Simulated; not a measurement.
**InH4ClO2: molecular dynamics (part 1 of 3)**

The run: molecular dynamics of InH4ClO2. Method and program: RKS PBE0/def2-SVP.

It belongs to a series of runs on one base structure; here: dynamics from the highest image of the converged band. Figures and captions count atoms from 1; the log counts them from 0 in places.

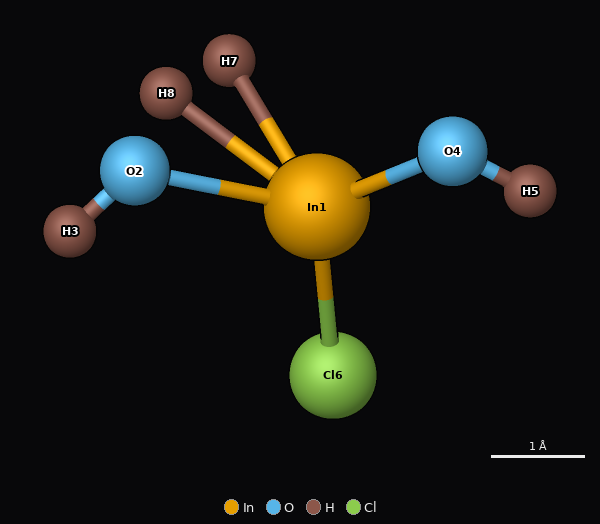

Fig. 1: The starting structure (ball-and-stick view, seen at a tilt; atoms are numbered from 1 in the order of the input). Sticks mark near contacts.

Key numbers

- outcome: finished
- mean temperature over the second half: 790 K
- trajectory: 200 steps, 100 fs
- ensemble: nve
- temperature in the input: 300.0 K
- time step: 0.5 fs
- potential energy (last step): −21840.6780 eV
- mean-field energy (last step): −21840.6780 eV
- largest force (length of the vector) (last step): 2.144 eV/Å
- hardware: 2 threads of Arm Neoverse V1, 24 GiB of memory available, shared host
- wall time: 8.5 min (CPU time 16 min)
- peak memory: 0.2 GiB

Remarks

So short a trajectory is not equilibrated.

Input
```yaml
crystal:
  periodic: [false, false, false]
  atoms:
    - { symbol: In, position_ang: [0.087969, 0.127417, 0.042123] }
    - { symbol: O, position_ang: [-0.102929, 0.131254, 2.146208] }
    - { symbol: H, position_ang: [-0.909688, -0.196025, 2.567239] }
    - { symbol: O, position_ang: [1.866631, -0.385859, -0.669626] }
    - { symbol: H, position_ang: [1.821216, -0.623554, -1.603571] }
    - { symbol: Cl, position_ang: [-1.926457, -0.215818, -1.108183] }
    - { symbol: H, position_ang: [0.1046, 1.985161, 0.920517] }
    - { symbol: H, position_ang: [-0.054243, 1.393821, 1.664196] }
basis:
  gaussian: { orbitals: def2-SVP }
hamiltonian:
  xc: pbe0
md:
  timestep: 0.5
  n_steps: 200
  ensemble: nve
  temperature: 300.0
  initial_velocities: maxwell_boltzmann
  seed: 5647
```

Command:
```bash
dft run input.yaml --threads 2 --pin off --max-ram 3072MiB --backend cpu --events-out ev --progress --plain --runs-dir out
```

The program's output
```
Engine: dft, aarch64-unknown-linux-gnu
Functional definition: PBE0
  parameter a = 0.25
  parameter kappa = 0.804
  parameter beta = 0.06672455060314922
  exchange = (1 - a)*pbe_x(kappa = kappa, mu = beta*pi^2/3) + a*exact_x
  correlation = pbe_c(beta = beta)
1031 factors; integrals over basis functions are off by at most 3.7e-4 eV
mean field evaluation 1: about -21831.1186 eV, gradient 7.0e1 eV
mean field evaluation 2: about -21785.8331 eV, gradient 1.6e2 eV
mean field evaluation 4: about -21839.9930 eV, gradient 1.4e1 eV
mean field evaluation 8: about -21840.3696 eV, gradient 2.2e-1 eV
mean field evaluation 16: about -21840.3697 eV, gradient 1.3e-5 eV
mean field -21840.36974134 eV, -802.6187840599 hartree, gradient 1.3e-5 eV, S^2 0.000000; 0 other end points of the search recorded, 0 dependent functions left out
the calculation of the forces begins
reference -21840.36977894 eV, -802.6187854416 hartree; 29, 29 occupied and 63, 63 virtual orbitals, 1031 factors
md step     0: t =     0.00 fs  T =   300.0 K  F+E_penalty+E_count = -21840.36974134 eV  E_kin = 0.232668 eV  conserved = -21840.13707334 eV  (26 SCF iters)
these checks for a lower state are left out or cut short: starts, cluster_reference, orbital_swaps, neighbouring_geometries, increment
1031 factors; integrals over basis functions are off by at most 4.2e-4 eV
mean field -21840.36499695 eV, -802.6186097067 hartree, gradient 7.2e-6 eV, S^2 0.000000; 0 other end points of the search recorded, 0 dependent functions left out
the calculation of the forces begins
reference -21840.36503456 eV, -802.6186110890 hartree; 29, 29 occupied and 63, 63 virtual orbitals, 1031 factors
md step     1: t =     0.50 fs  T =   294.0 K  F+E_penalty+E_count = -21840.36499695 eV  E_kin = 0.228040 eV  conserved = -21840.13695658 eV  (29 SCF iters)
[... from here on the SCF iterations and repeated set-up lines of each step are left out, up to the last step ...]
md step     2: t =     1.00 fs  T =   278.4 K  F+E_penalty+E_count = -21840.35256336 eV  E_kin = 0.215913 eV  conserved = -21840.13665049 eV  (29 SCF iters)
md step     3: t =     1.50 fs  T =   258.9 K  F+E_penalty+E_count = -21840.33712376 eV  E_kin = 0.200813 eV  conserved = -21840.13631028 eV  (29 SCF iters)
md step     4: t =     2.00 fs  T =   242.1 K  F+E_penalty+E_count = -21840.32385497 eV  E_kin = 0.187727 eV  conserved = -21840.13612756 eV  (29 SCF iters)
md step     5: t =     2.50 fs  T =   231.3 K  F+E_penalty+E_count = -21840.31556812 eV  E_kin = 0.179380 eV  conserved = -21840.13618764 eV  (29 SCF iters)
md step     6: t =     3.00 fs  T =   225.7 K  F+E_penalty+E_count = -21840.31143635 eV  E_kin = 0.175033 eV  conserved = -21840.13640297 eV  (29 SCF iters)
md step     7: t =     3.50 fs  T =   221.3 K  F+E_penalty+E_count = -21840.30825627 eV  E_kin = 0.171660 eV  conserved = -21840.13659587 eV  (29 SCF iters)
md step     8: t =     4.00 fs  T =   214.6 K  F+E_penalty+E_count = -21840.30308366 eV  E_kin = 0.166448 eV  conserved = -21840.13663605 eV  (29 SCF iters)
md step     9: t =     4.50 fs  T =   204.7 K  F+E_penalty+E_count = -21840.29524130 eV  E_kin = 0.158734 eV  conserved = -21840.13650707 eV  (29 SCF iters)
md step    10: t =     5.00 fs  T =   193.9 K  F+E_penalty+E_count = -21840.28665207 eV  E_kin = 0.150371 eV  conserved = -21840.13628083 eV  (29 SCF iters)
md step    11: t =     5.50 fs  T =   186.6 K  F+E_penalty+E_count = -21840.28079231 eV  E_kin = 0.144732 eV  conserved = -21840.13606000 eV  (29 SCF iters)
md step    12: t =     6.00 fs  T =   187.2 K  F+E_penalty+E_count = -21840.28110869 eV  E_kin = 0.145172 eV  conserved = -21840.13593635 eV  (29 SCF iters)
md step    13: t =     6.50 fs  T =   198.0 K  F+E_penalty+E_count = -21840.28956758 eV  E_kin = 0.153595 eV  conserved = -21840.13597304 eV  (29 SCF iters)
md step    14: t =     7.00 fs  T =   218.5 K  F+E_penalty+E_count = -21840.30567229 eV  E_kin = 0.169477 eV  conserved = -21840.13619555 eV  (29 SCF iters)
md step    15: t =     7.50 fs  T =   244.4 K  F+E_penalty+E_count = -21840.32611978 eV  E_kin = 0.189539 eV  conserved = -21840.13658079 eV  (29 SCF iters)
md step    16: t =     8.00 fs  T =   268.5 K  F+E_penalty+E_count = -21840.34526740 eV  E_kin = 0.208224 eV  conserved = -21840.13704386 eV  (29 SCF iters)
md step    17: t =     8.50 fs  T =   282.6 K  F+E_penalty+E_count = -21840.35659660 eV  E_kin = 0.219169 eV  conserved = -21840.13742758 eV  (29 SCF iters)
md step    18: t =     9.00 fs  T =   280.7 K  F+E_penalty+E_count = -21840.35523762 eV  E_kin = 0.217714 eV  conserved = -21840.13752390 eV  (26 SCF iters)
md step    19: t =     9.50 fs  T =   263.0 K  F+E_penalty+E_count = -21840.34110500 eV  E_kin = 0.203944 eV  conserved = -21840.13716076 eV  (28 SCF iters)
md step    20: t =    10.00 fs  T =   238.3 K  F+E_penalty+E_count = -21840.32119797 eV  E_kin = 0.184828 eV  conserved = -21840.13636956 eV  (27 SCF iters)
md step    21: t =    10.50 fs  T =   223.2 K  F+E_penalty+E_count = -21840.30862109 eV  E_kin = 0.173097 eV  conserved = -21840.13552413 eV  (29 SCF iters)
md step    22: t =    11.00 fs  T =   233.9 K  F+E_penalty+E_count = -21840.31660620 eV  E_kin = 0.181396 eV  conserved = -21840.13521010 eV  (29 SCF iters)
md step    23: t =    11.50 fs  T =   276.1 K  F+E_penalty+E_count = -21840.34986951 eV  E_kin = 0.214130 eV  conserved = -21840.13573974 eV  (29 SCF iters)
md step    24: t =    12.00 fs  T =   339.7 K  F+E_penalty+E_count = -21840.40027161 eV  E_kin = 0.263482 eV  conserved = -21840.13678914 eV  (29 SCF iters)
md step    25: t =    12.50 fs  T =   404.8 K  F+E_penalty+E_count = -21840.45163430 eV  E_kin = 0.313953 eV  conserved = -21840.13768142 eV  (28 SCF iters)
md step    26: t =    13.00 fs  T =   453.6 K  F+E_penalty+E_count = -21840.48973364 eV  E_kin = 0.351759 eV  conserved = -21840.13797421 eV  (29 SCF iters)
md step    27: t =    13.50 fs  T =   479.0 K  F+E_penalty+E_count = -21840.50919837 eV  E_kin = 0.371524 eV  conserved = -21840.13767476 eV  (29 SCF iters)
md step    28: t =    14.00 fs  T =   485.9 K  F+E_penalty+E_count = -21840.51385762 eV  E_kin = 0.376807 eV  conserved = -21840.13705035 eV  (29 SCF iters)
md step    29: t =    14.50 fs  T =   485.5 K  F+E_penalty+E_count = -21840.51292006 eV  E_kin = 0.376531 eV  conserved = -21840.13638937 eV  (29 SCF iters)
md step    30: t =    15.00 fs  T =   490.7 K  F+E_penalty+E_count = -21840.51649901 eV  E_kin = 0.380603 eV  conserved = -21840.13589554 eV  (29 SCF iters)
md step    31: t =    15.50 fs  T =   511.4 K  F+E_penalty+E_count = -21840.53227427 eV  E_kin = 0.396590 eV  conserved = -21840.13568464 eV  (29 SCF iters)
md step    32: t =    16.00 fs  T =   551.5 K  F+E_penalty+E_count = -21840.56352965 eV  E_kin = 0.427719 eV  conserved = -21840.13581097 eV  (29 SCF iters)
md step    33: t =    16.50 fs  T =   608.6 K  F+E_penalty+E_count = -21840.60826567 eV  E_kin = 0.471984 eV  conserved = -21840.13628155 eV  (29 SCF iters)
md step    34: t =    17.00 fs  T =   673.3 K  F+E_penalty+E_count = -21840.65920288 eV  E_kin = 0.522160 eV  conserved = -21840.13704328 eV  (28 SCF iters)
md step    35: t =    17.50 fs  T =   731.0 K  F+E_penalty+E_count = -21840.70488271 eV  E_kin = 0.566950 eV  conserved = -21840.13793259 eV  (28 SCF iters)
md step    36: t =    18.00 fs  T =   765.9 K  F+E_penalty+E_count = -21840.73259033 eV  E_kin = 0.593992 eV  conserved = -21840.13859794 eV  (28 SCF iters)
md step    37: t =    18.50 fs  T =   767.9 K  F+E_penalty+E_count = -21840.73407293 eV  E_kin = 0.595576 eV  conserved = -21840.13849722 eV  (27 SCF iters)
md step    38: t =    19.00 fs  T =   743.0 K  F+E_penalty+E_count = -21840.71351604 eV  E_kin = 0.576260 eV  conserved = -21840.13725599 eV  (28 SCF iters)
md step    39: t =    19.50 fs  T =   717.3 K  F+E_penalty+E_count = -21840.69179693 eV  E_kin = 0.556312 eV  conserved = -21840.13548492 eV  (28 SCF iters)
md step    40: t =    20.00 fs  T =   723.4 K  F+E_penalty+E_count = -21840.69592624 eV  E_kin = 0.561057 eV  conserved = -21840.13486930 eV  (28 SCF iters)
md step    41: t =    20.50 fs  T =   771.7 K  F+E_penalty+E_count = -21840.73472711 eV  E_kin = 0.598475 eV  conserved = -21840.13625190 eV  (29 SCF iters)
md step    42: t =    21.00 fs  T =   837.1 K  F+E_penalty+E_count = -21840.78752741 eV  E_kin = 0.649248 eV  conserved = -21840.13827973 eV  (29 SCF iters)
md step    43: t =    21.50 fs  T =   881.9 K  F+E_penalty+E_count = -21840.82315364 eV  E_kin = 0.683945 eV  conserved = -21840.13920894 eV  (29 SCF iters)
md step    44: t =    22.00 fs  T =   885.6 K  F+E_penalty+E_count = -21840.82553352 eV  E_kin = 0.686819 eV  conserved = -21840.13871418 eV  (29 SCF iters)
md step    45: t =    22.50 fs  T =   854.4 K  F+E_penalty+E_count = -21840.80015519 eV  E_kin = 0.662667 eV  conserved = -21840.13748804 eV  (29 SCF iters)
md step    46: t =    23.00 fs  T =   810.4 K  F+E_penalty+E_count = -21840.76475956 eV  E_kin = 0.628490 eV  conserved = -21840.13626909 eV  (29 SCF iters)
md step    47: t =    23.50 fs  T =   776.8 K  F+E_penalty+E_count = -21840.73796269 eV  E_kin = 0.602480 eV  conserved = -21840.13548224 eV  (33 SCF iters)
md step    48: t =    24.00 fs  T =   769.5 K  F+E_penalty+E_count = -21840.73208080 eV  E_kin = 0.596781 eV  conserved = -21840.13529952 eV  (33 SCF iters)
md step    49: t =    24.50 fs  T =   792.0 K  F+E_penalty+E_count = -21840.74997627 eV  E_kin = 0.614221 eV  conserved = -21840.13575487 eV  (33 SCF iters)
md step    50: t =    25.00 fs  T =   835.1 K  F+E_penalty+E_count = -21840.78442222 eV  E_kin = 0.647647 eV  conserved = -21840.13677480 eV  (33 SCF iters)
md step    51: t =    25.50 fs  T =   878.7 K  F+E_penalty+E_count = -21840.81956415 eV  E_kin = 0.681463 eV  conserved = -21840.13810089 eV  (33 SCF iters)
md step    52: t =    26.00 fs  T =   898.0 K  F+E_penalty+E_count = -21840.83557314 eV  E_kin = 0.696421 eV  conserved = -21840.13915214 eV  (33 SCF iters)
md step    53: t =    26.50 fs  T =   875.7 K  F+E_penalty+E_count = -21840.81817316 eV  E_kin = 0.679123 eV  conserved = -21840.13905034 eV  (33 SCF iters)
md step    54: t =    27.00 fs  T =   817.9 K  F+E_penalty+E_count = -21840.77164883 eV  E_kin = 0.634364 eV  conserved = -21840.13728512 eV  (33 SCF iters)
md step    55: t =    27.50 fs  T =   760.3 K  F+E_penalty+E_count = -21840.72458389 eV  E_kin = 0.589643 eV  conserved = -21840.13494106 eV  (28 SCF iters)
md step    56: t =    28.00 fs  T =   744.9 K  F+E_penalty+E_count = -21840.71213200 eV  E_kin = 0.577746 eV  conserved = -21840.13438631 eV  (33 SCF iters)
md step    57: t =    28.50 fs  T =   781.5 K  F+E_penalty+E_count = -21840.74236543 eV  E_kin = 0.606090 eV  conserved = -21840.13627590 eV  (34 SCF iters)
md step    58: t =    29.00 fs  T =   836.6 K  F+E_penalty+E_count = -21840.78736129 eV  E_kin = 0.648815 eV  conserved = -21840.13854655 eV  (33 SCF iters)
md step    59: t =    29.50 fs  T =   867.2 K  F+E_penalty+E_count = -21840.81188572 eV  E_kin = 0.672552 eV  conserved = -21840.13933363 eV  (33 SCF iters)
md step    60: t =    30.00 fs  T =   854.7 K  F+E_penalty+E_count = -21840.80145860 eV  E_kin = 0.662847 eV  conserved = -21840.13861142 eV  (32 SCF iters)
md step    61: t =    30.50 fs  T =   809.3 K  F+E_penalty+E_count = -21840.76493920 eV  E_kin = 0.627689 eV  conserved = -21840.13725031 eV  (33 SCF iters)
md step    62: t =    31.00 fs  T =   756.0 K  F+E_penalty+E_count = -21840.72234560 eV  E_kin = 0.586347 eV  conserved = -21840.13599867 eV  (33 SCF iters)
md step    63: t =    31.50 fs  T =   719.2 K  F+E_penalty+E_count = -21840.69300091 eV  E_kin = 0.557746 eV  conserved = -21840.13525480 eV  (33 SCF iters)
md step    64: t =    32.00 fs  T =   713.6 K  F+E_penalty+E_count = -21840.68863112 eV  E_kin = 0.553446 eV  conserved = -21840.13518500 eV  (33 SCF iters)
md step    65: t =    32.50 fs  T =   740.7 K  F+E_penalty+E_count = -21840.71030640 eV  E_kin = 0.574477 eV  conserved = -21840.13582911 eV  (33 SCF iters)
md step    66: t =    33.00 fs  T =   787.5 K  F+E_penalty+E_count = -21840.74783388 eV  E_kin = 0.610753 eV  conserved = -21840.13708071 eV  (33 SCF iters)
md step    67: t =    33.50 fs  T =   829.6 K  F+E_penalty+E_count = -21840.78192849 eV  E_kin = 0.643389 eV  conserved = -21840.13853899 eV  (33 SCF iters)
md step    68: t =    34.00 fs  T =   840.5 K  F+E_penalty+E_count = -21840.79120799 eV  E_kin = 0.651844 eV  conserved = -21840.13936409 eV  (33 SCF iters)
md step    69: t =    34.50 fs  T =   808.2 K  F+E_penalty+E_count = -21840.76539926 eV  E_kin = 0.626820 eV  conserved = -21840.13857974 eV  (31 SCF iters)
md step    70: t =    35.00 fs  T =   751.2 K  F+E_penalty+E_count = -21840.71887210 eV  E_kin = 0.582588 eV  conserved = -21840.13628397 eV  (32 SCF iters)
md step    71: t =    35.50 fs  T =   712.2 K  F+E_penalty+E_count = -21840.68690731 eV  E_kin = 0.552375 eV  conserved = -21840.13453186 eV  (32 SCF iters)
md step    72: t =    36.00 fs  T =   722.2 K  F+E_penalty+E_count = -21840.69534997 eV  E_kin = 0.560124 eV  conserved = -21840.13522641 eV  (32 SCF iters)
md step    73: t =    36.50 fs  T =   769.6 K  F+E_penalty+E_count = -21840.73425514 eV  E_kin = 0.596862 eV  conserved = -21840.13739267 eV  (28 SCF iters)
md step    74: t =    37.00 fs  T =   815.1 K  F+E_penalty+E_count = -21840.77095504 eV  E_kin = 0.632125 eV  conserved = -21840.13882963 eV  (31 SCF iters)
md step    75: t =    37.50 fs  T =   828.9 K  F+E_penalty+E_count = -21840.78165988 eV  E_kin = 0.642858 eV  conserved = -21840.13880181 eV  (32 SCF iters)
md step    76: t =    38.00 fs  T =   807.8 K  F+E_penalty+E_count = -21840.76435103 eV  E_kin = 0.626489 eV  conserved = -21840.13786205 eV  (32 SCF iters)
md step    77: t =    38.50 fs  T =   767.6 K  F+E_penalty+E_count = -21840.73206695 eV  E_kin = 0.595345 eV  conserved = -21840.13672163 eV  (32 SCF iters)
md step    78: t =    39.00 fs  T =   730.1 K  F+E_penalty+E_count = -21840.70207244 eV  E_kin = 0.566243 eV  conserved = -21840.13582981 eV  (32 SCF iters)
md step    79: t =    39.50 fs  T =   712.9 K  F+E_penalty+E_count = -21840.68828860 eV  E_kin = 0.552863 eV  conserved = -21840.13542597 eV  (32 SCF iters)
md step    80: t =    40.00 fs  T =   723.9 K  F+E_penalty+E_count = -21840.69703587 eV  E_kin = 0.561396 eV  conserved = -21840.13563952 eV  (32 SCF iters)
md step    81: t =    40.50 fs  T =   758.6 K  F+E_penalty+E_count = -21840.72486397 eV  E_kin = 0.588372 eV  conserved = -21840.13649240 eV  (32 SCF iters)
md step    82: t =    41.00 fs  T =   800.4 K  F+E_penalty+E_count = -21840.75852044 eV  E_kin = 0.620743 eV  conserved = -21840.13777724 eV  (32 SCF iters)
md step    83: t =    41.50 fs  T =   825.2 K  F+E_penalty+E_count = -21840.77886179 eV  E_kin = 0.639993 eV  conserved = -21840.13886921 eV  (31 SCF iters)
md step    84: t =    42.00 fs  T =   815.2 K  F+E_penalty+E_count = -21840.77104105 eV  E_kin = 0.632249 eV  conserved = -21840.13879200 eV  (32 SCF iters)
md step    85: t =    42.50 fs  T =   775.7 K  F+E_penalty+E_count = -21840.73871382 eV  E_kin = 0.601594 eV  conserved = -21840.13711972 eV  (32 SCF iters)
md step    86: t =    43.00 fs  T =   738.9 K  F+E_penalty+E_count = -21840.70830281 eV  E_kin = 0.573063 eV  conserved = -21840.13524023 eV  (32 SCF iters)
md step    87: t =    43.50 fs  T =   737.9 K  F+E_penalty+E_count = -21840.70758727 eV  E_kin = 0.572282 eV  conserved = -21840.13530491 eV  (32 SCF iters)
md step    88: t =    44.00 fs  T =   772.0 K  F+E_penalty+E_count = -21840.73584194 eV  E_kin = 0.598733 eV  conserved = -21840.13710844 eV  (32 SCF iters)
md step    89: t =    44.50 fs  T =   809.7 K  F+E_penalty+E_count = -21840.76645098 eV  E_kin = 0.627947 eV  conserved = -21840.13850445 eV  (32 SCF iters)
md step    90: t =    45.00 fs  T =   823.0 K  F+E_penalty+E_count = -21840.77679706 eV  E_kin = 0.638302 eV  conserved = -21840.13849469 eV  (31 SCF iters)
md step    91: t =    45.50 fs  T =   808.2 K  F+E_penalty+E_count = -21840.76445093 eV  E_kin = 0.626806 eV  conserved = -21840.13764492 eV  (28 SCF iters)
md step    92: t =    46.00 fs  T =   778.8 K  F+E_penalty+E_count = -21840.74075424 eV  E_kin = 0.604029 eV  conserved = -21840.13672481 eV  (32 SCF iters)
md step    93: t =    46.50 fs  T =   752.2 K  F+E_penalty+E_count = -21840.71944517 eV  E_kin = 0.583361 eV  conserved = -21840.13608464 eV  (29 SCF iters)
md step    94: t =    47.00 fs  T =   741.1 K  F+E_penalty+E_count = -21840.71053761 eV  E_kin = 0.574731 eV  conserved = -21840.13580705 eV  (29 SCF iters)
md step    95: t =    47.50 fs  T =   751.0 K  F+E_penalty+E_count = -21840.71836959 eV  E_kin = 0.582430 eV  conserved = -21840.13593981 eV  (29 SCF iters)
md step    96: t =    48.00 fs  T =   779.0 K  F+E_penalty+E_count = -21840.74067476 eV  E_kin = 0.604137 eV  conserved = -21840.13653740 eV  (29 SCF iters)
md step    97: t =    48.50 fs  T =   812.9 K  F+E_penalty+E_count = -21840.76802028 eV  E_kin = 0.630491 eV  conserved = -21840.13752976 eV  (28 SCF iters)
md step    98: t =    49.00 fs  T =   834.3 K  F+E_penalty+E_count = -21840.78553912 eV  E_kin = 0.647039 eV  conserved = -21840.13849996 eV  (28 SCF iters)
md step    99: t =    49.50 fs  T =   827.0 K  F+E_penalty+E_count = -21840.78000429 eV  E_kin = 0.641395 eV  conserved = -21840.13860928 eV  (28 SCF iters)
md step   100: t =    50.00 fs  T =   793.1 K  F+E_penalty+E_count = -21840.75232945 eV  E_kin = 0.615104 eV  conserved = -21840.13722526 eV  (28 SCF iters)
md step   101: t =    50.50 fs  T =   760.6 K  F+E_penalty+E_count = -21840.72512988 eV  E_kin = 0.589861 eV  conserved = -21840.13526911 eV  (29 SCF iters)
md step   102: t =    51.00 fs  T =   763.9 K  F+E_penalty+E_count = -21840.72743683 eV  E_kin = 0.592432 eV  conserved = -21840.13500473 eV  (28 SCF iters)
```
